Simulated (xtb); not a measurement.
## Calculation of the molecule and its ions of C3H4OSi

C3H4OSi, SMILES C#CC(=O)[SiH3], computed with GFN2-xTB (xtb 6.7.1).

The geometry was optimised with GFN2-xTB.

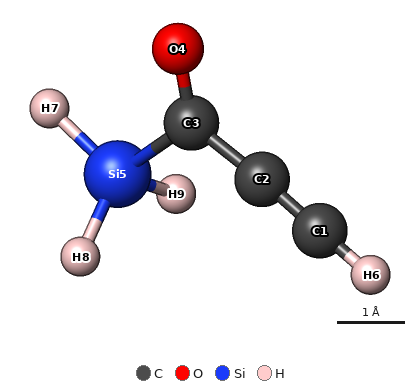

*The structure as given in the input (ball-and-stick view, seen at a tilt; atoms are numbered from 1 in the order of the input).*

Key numbers

- outcome: converged
- electrons treated: 26
- total energy: −14.147354 hartree
- dispersion energy: −0.005372 hartree
- basis functions: 30
- hardware: 1 thread of Intel Xeon @ 2.70GHz, 189 GiB of memory available, shared host
- peak memory: 0.071 GiB

The input (geom.xyz)
```
9

C      0.47724100     2.28785200    -0.41216400
C      0.62870400     1.09488000    -0.44539000
C      0.72521600    -0.33128300    -0.43284400
O      1.62672200    -0.94765900    -0.95997800
Si    -0.71190300    -1.22313300     0.50322700
H      0.35795800     3.33183200    -0.39143100
H     -0.45990700    -2.65514600     0.40849900
H     -1.95716700    -0.82296800    -0.15156300
H     -0.68685600    -0.73438600     1.88166400
```

Run as:
```bash
xtb geom.xyz --gfn2 --acc 0.001 --vipea -u 0 -P 1 > out.txt
```

Output
```
* xtb version 6.7.1
   ID    Z sym.   atoms
    1    6 C      1-3
    2    8 O      4
    3   14 Si     5
    4    1 H      6-9

           -------------------------------------------------
          |                Calculation Setup                |
           -------------------------------------------------

          program call               : xtb geom.xyz --gfn2 --acc 0.001 --vipea -u 0 -P 1
          coordinate file            : geom.xyz
          omp threads                :                     1

           -------------------------------------------------
          |                 G F N 2 - x T B                 |
           -------------------------------------------------

      * Hamiltonian:
        H0-scaling (s, p, d)           1.850000    2.230000    2.230000
        zeta-weighting                 0.500000
      * Dispersion:
        s8                             2.700000
        a1                             0.520000
        a2                             5.000000
        s9                             5.000000
      * Repulsion:
        kExp                           1.500000    1.000000
        rExp                           1.000000
      * Coulomb:
        alpha                          2.000000
        third order                    shell-resolved
        anisotropic                    true
        a3                             3.000000
        a5                             4.000000
        cn-shift                       1.200000
        cn-exp                         4.000000
        max-rad                        5.000000

          ...................................................
          :                      SETUP                      :
          :.................................................:
          :  # basis functions                  30          :
          :  # atomic orbitals                  29          :
          :  # shells                           15          :
          :  # electrons                        26          :
          :  max. iterations                   250          :
          :  Hamiltonian                  GFN2-xTB          :
          :  restarted?                      false          :
          :  GBSA solvation                  false          :
          :  PC potential                    false          :
          :  electronic temp.          300.0000000     K    :
          :  accuracy                    0.0010000          :
          :  -> integral cutoff          0.5500000E+02      :
          :  -> integral neglect         0.1000000E-10      :
          :  -> SCF convergence          0.1000000E-08 Eh   :
          :  -> wf. convergence          0.1000000E-06 e    :
          :  Broyden damping             0.4000000          :
          :  net charge                          0          :
          :  unpaired electrons                  0          :
          ...................................................

 iter      E             dE          RMSdq      gap      omega  full diag
   1    -14.3205933 -0.143206E+02  0.892E+00    2.47       0.0  T
   2    -14.3744383 -0.538450E-01  0.477E+00    2.25       1.0  T
   3    -14.3659211  0.851722E-02  0.230E+00    2.35       1.0  T
   4    -14.3703334 -0.441231E-02  0.118E+00    2.19       1.0  T
   5    -14.3778398 -0.750642E-02  0.597E-01    2.24       1.0  T
   6    -14.3785156 -0.675824E-03  0.176E-01    2.27       1.0  T
   7    -14.3787303 -0.214647E-03  0.813E-02    2.25       1.0  T
   8    -14.3787392 -0.887823E-05  0.301E-02    2.26       1.1  T
   9    -14.3787400 -0.869292E-06  0.736E-03    2.26       4.5  T
  10    -14.3787401 -0.485902E-07  0.225E-03    2.26      14.8  T
  11    -14.3787401 -0.360130E-08  0.110E-03    2.26      30.3  T
  12    -14.3787401 -0.276737E-08  0.115E-04    2.26     288.8  T
  13    -14.3787401 -0.182556E-10  0.534E-05    2.26     624.4  T
  14    -14.3787401 -0.288125E-11  0.130E-05    2.26    2565.0  T
  15    -14.3787401 -0.349942E-12  0.338E-06    2.26    9859.2  T
  16    -14.3787401 -0.337508E-13  0.119E-06    2.26   27998.2  T
  17    -14.3787401  0.248690E-13  0.137E-07    2.26  100000.0  T
  18    -14.3787401 -0.124345E-13  0.808E-08    2.26  100000.0  T

   *** convergence criteria satisfied after 18 iterations ***

         #    Occupation            Energy/Eh            Energy/eV
      -------------------------------------------------------------
         1        2.0000           -0.7482377             -20.3606
       ...           ...                  ...                  ...
         7        2.0000           -0.5189044             -14.1201
         8        2.0000           -0.4987823             -13.5726
         9        2.0000           -0.4486049             -12.2072
        10        2.0000           -0.4468747             -12.1601
        11        2.0000           -0.4446201             -12.0987
        12        2.0000           -0.4361399             -11.8680
        13        2.0000           -0.3749455             -10.2028 (HOMO)
        14                         -0.2920469              -7.9470 (LUMO)
        15                         -0.2093000              -5.6953
        16                         -0.2009729              -5.4688
        17                         -0.1984995              -5.4014
        18                         -0.1626932              -4.4271
       ...                                ...                  ...
        29                          1.3932454              37.9121
      -------------------------------------------------------------
                  HL-Gap            0.0828986 Eh            2.2558 eV
             Fermi-level           -0.3334962 Eh           -9.0749 eV

 SCC (total)                   0 d,  0 h,  0 min,  0.012 sec
 SCC setup                      ...        0 min,  0.000 sec (  1.045%)
 Dispersion                     ...        0 min,  0.000 sec (  0.523%)
 classical contributions        ...        0 min,  0.000 sec (  0.187%)
 integral evaluation            ...        0 min,  0.001 sec ( 12.628%)
 iterations                     ...        0 min,  0.007 sec ( 60.507%)
 molecular gradient             ...        0 min,  0.003 sec ( 22.674%)
 printout                       ...        0 min,  0.000 sec (  2.293%)

         :::::::::::::::::::::::::::::::::::::::::::::::::::::
         ::                     SUMMARY                     ::
         :::::::::::::::::::::::::::::::::::::::::::::::::::::
         :: total energy             -14.147354473727 Eh    ::
         :: gradient norm              0.000062993000 Eh/a0 ::
         :: HOMO-LUMO gap              2.255784858956 eV    ::
         ::.................................................::
         :: SCC energy               -14.378736777810 Eh    ::
         :: -> isotropic ES            0.035242133961 Eh    ::
         :: -> anisotropic ES          0.001207063250 Eh    ::
         :: -> anisotropic XC          0.010584958482 Eh    ::
         :: -> dispersion             -0.005372461319 Eh    ::
         :: repulsion energy           0.231382304083 Eh    ::
         :: add. restraining           0.000000000000 Eh    ::
         :: total charge               0.000000000000 e     ::
         :::::::::::::::::::::::::::::::::::::::::::::::::::::

           -------------------------------------------------
          |        vertical delta SCC IP calculation        |
           -------------------------------------------------

 iter      E             dE          RMSdq      gap      omega  full diag
   1    -13.8533142 -0.138533E+02  0.265E+00    2.26       0.0  T
   2    -13.8624876 -0.917343E-02  0.267E+00    2.20       1.0  T
   3    -13.8816252 -0.191376E-01  0.197E+00    2.13       1.0  T
   4    -13.8767797  0.484552E-02  0.168E+00    2.14       1.0  T
   5    -13.8819788 -0.519907E-02  0.492E-01    2.11       1.0  T
   6    -13.8838392 -0.186040E-02  0.128E-01    2.12       1.0  T
   7    -13.8838439 -0.470214E-05  0.777E-02    2.12       1.0  T
   8    -13.8838662 -0.223567E-04  0.315E-02    2.11       1.1  T
   9    -13.8838679 -0.170061E-05  0.116E-02    2.12       2.9  T
  10    -13.8838681 -0.115379E-06  0.467E-03    2.11       7.1  T
  11    -13.8838681 -0.514789E-07  0.168E-03    2.11      19.9  T
  12    -13.8838681 -0.114313E-08  0.574E-04    2.11      58.0  T
  13    -13.8838681 -0.878076E-09  0.179E-04    2.11     186.0  T
  14    -13.8838681 -0.639364E-10  0.442E-05    2.11     754.6  T
  15    -13.8838681 -0.498090E-11  0.107E-05    2.11    3109.0  T
  16    -13.8838681 -0.740741E-12  0.318E-06    2.11   10488.0  T
  17    -13.8838681 -0.532907E-14  0.576E-07    2.11   57837.9  T
  18    -13.8838681 -0.124345E-13  0.312E-07    2.11  100000.0  T
     SCC iter.                  ...        0 min,  0.006 sec
     gradient                   ...        0 min,  0.003 sec
------------------------------------------------------------------------
empirical IP shift (eV):    4.8455
delta SCC IP (eV):    8.6206
------------------------------------------------------------------------
           -------------------------------------------------
          |        vertical delta SCC EA calculation        |
           -------------------------------------------------

 iter      E             dE          RMSdq      gap      omega  full diag
   1    -14.4217491 -0.144217E+02  0.465E+00    2.92       0.0  T
   2    -14.5087622 -0.870131E-01  0.552E+00    1.23       1.0  T
   3    -14.5324930 -0.237309E-01  0.467E+00    1.32       1.0  T
   4    -14.4891957  0.432973E-01  0.420E+00    1.14       1.0  T
   5    -14.5405771 -0.513813E-01  0.140E+00    1.16       1.0  T
   6    -14.5449453 -0.436821E-02  0.331E-01    1.37       1.0  T
   7    -14.5451092 -0.163894E-03  0.277E-01    1.30       1.0  T
   8    -14.5451590 -0.498053E-04  0.116E-01    1.32       1.0  T
   9    -14.5451644 -0.541291E-05  0.454E-02    1.33       1.0  T
  10    -14.5451679 -0.353299E-05  0.179E-02    1.32       1.9  T
  11    -14.5451687 -0.737561E-06  0.533E-03    1.32       6.3  T
  12    -14.5451687 -0.198876E-07  0.160E-03    1.32      20.8  T
  13    -14.5451687 -0.753280E-08  0.533E-04    1.32      62.5  T
  14    -14.5451687 -0.154022E-08  0.955E-05    1.32     348.9  T
  15    -14.5451687 -0.838796E-11  0.330E-05    1.32    1010.6  T
  16    -14.5451687 -0.297895E-11  0.397E-06    1.32    8400.1  T
  17    -14.5451687 -0.994760E-13  0.109E-06    1.32   30709.5  T
  18    -14.5451687 -0.124345E-13  0.314E-07    1.32  100000.0  T
  19    -14.5451687  0.142109E-13  0.104E-07    1.32  100000.0  T
     SCC iter.                  ...        0 min,  0.006 sec
     gradient                   ...        0 min,  0.003 sec
------------------------------------------------------------------------
empirical EA shift (eV):    4.8455
delta SCC EA (eV):   -0.3168
------------------------------------------------------------------------
           -------------------------------------------------
          |                Property Printout                |
           -------------------------------------------------

    * Orbital Energies and Occupations

         #    Occupation            Energy/Eh            Energy/eV
      -------------------------------------------------------------
         1        2.0000           -0.5189458             -14.1212
         2        2.0000           -0.4486356             -12.2080
         3        2.0000           -0.4002208             -10.8906
         4        2.0000           -0.3591006              -9.7716
         5        2.0000           -0.3177584              -8.6466
         6        2.0000           -0.2816857              -7.6651
         7        2.0000           -0.2717337              -7.3942
         8        2.0000           -0.2593380              -7.0569
         9        2.0000           -0.2561769              -6.9709
        10        2.0000           -0.2522953              -6.8653
        11        2.0000           -0.2054157              -5.5896
        12        2.0000           -0.1982341              -5.3942
        13        2.0000           -0.1334591              -3.6316
        14        1.0000           -0.0432537              -1.1770 (HOMO)
        15                          0.0052544               0.1430 (LUMO)
        16                          0.0166353               0.4527
        17                          0.0187245               0.5095
        18                          0.0651330               1.7724
        19                          0.0944921               2.5713
        20                          0.1325395               3.6066
        21                          0.1691493               4.6028
        22                          0.2799693               7.6184
        23                          0.4668308              12.7031
        24                          0.5738962              15.6165
        25                          0.7767365              21.1361
       ...                                ...                  ...
        29                          1.6235322              44.1786
      -------------------------------------------------------------
                  HL-Gap            0.0485080 Eh            1.3200 eV
             Fermi-level           -0.0536780 Eh           -1.4607 eV

     #   Z          covCN         q      C6AA      α(0)
     1   6 C        1.909    -0.193    36.705     9.784
     2   6 C        1.982    -0.100    33.812     9.390
     3   6 C        2.704     0.068    26.464     8.420
     4   8 O        0.861    -0.575    25.518     6.773
     5  14 Si       3.649     0.340   101.564    19.323
     6   1 H        0.928    -0.024     3.515     2.932
     7   1 H        0.920    -0.164     8.456     4.548
     8   1 H        0.918    -0.176     9.153     4.732
     9   1 H        0.918    -0.176     9.133     4.727

 Mol. C6AA /au·bohr⁶  :       1823.455245
 Mol. C8AA /au·bohr⁸  :      55397.367608
 Mol. α(0) /au        :         70.628737

Wiberg/Mayer (AO) data.
largest (>0.10) Wiberg bond orders for each atom

 ---------------------------------------------------------------------------
     #   Z sym  total        # sym  WBO       # sym  WBO       # sym  WBO
 ---------------------------------------------------------------------------
     1   6 C    3.916 --     2 C    2.670     6 H    0.974     5 Si   0.104
     2   6 C    3.958 --     1 C    2.670     3 C    1.166
     3   6 C    3.858 --     4 O    1.543     2 C    1.166     5 Si   0.984
     4   8 O    1.830 --     3 C    1.543     5 Si   0.131
     5  14 Si   3.877 --     3 C    0.984     7 H    0.880     8 H    0.871
                             9 H    0.871     4 O    0.131     1 C    0.104
     6   1 H    0.999 --     1 C    0.974
     7   1 H    0.973 --     5 Si   0.880
     8   1 H    0.969 --     5 Si   0.871
     9   1 H    0.969 --     5 Si   0.871
 ---------------------------------------------------------------------------

Topologies differ in total number of bonds
Writing topology from bond orders to xtbtopo.mol

molecular dipole:
                 x           y           z       tot (Debye)
 q only:       -1.422       0.349       0.864
   full:       -1.595       0.560       0.962       4.943
molecular quadrupole (traceless):
                xx          xy          yy          xz          yz          zz
 q only:       -0.845       1.534      -3.942       5.518      -0.333       4.787
  q+dip:       -3.815       2.076       0.979       6.462      -0.993       2.836
   full:       -2.755       2.231      -1.026       6.348      -0.942       3.781

           -------------------------------------------------
          | TOTAL ENERGY              -14.313783085281 Eh   |
          | GRADIENT NORM               0.156925498348 Eh/α |
          | HOMO-LUMO GAP               1.319970993204 eV   |
           -------------------------------------------------

------------------------------------------------------------------------
------------------------------------------------------------------------
 total:
 *  cpu-time:     0 d,  0 h,  0 min,  0.048 sec
 * ratio c/w:     0.996 speedup
 SCF:
 *  cpu-time:     0 d,  0 h,  0 min,  0.033 sec
 * ratio c/w:     0.995 speedup
```

Standard error
```
normal termination of xtb
```
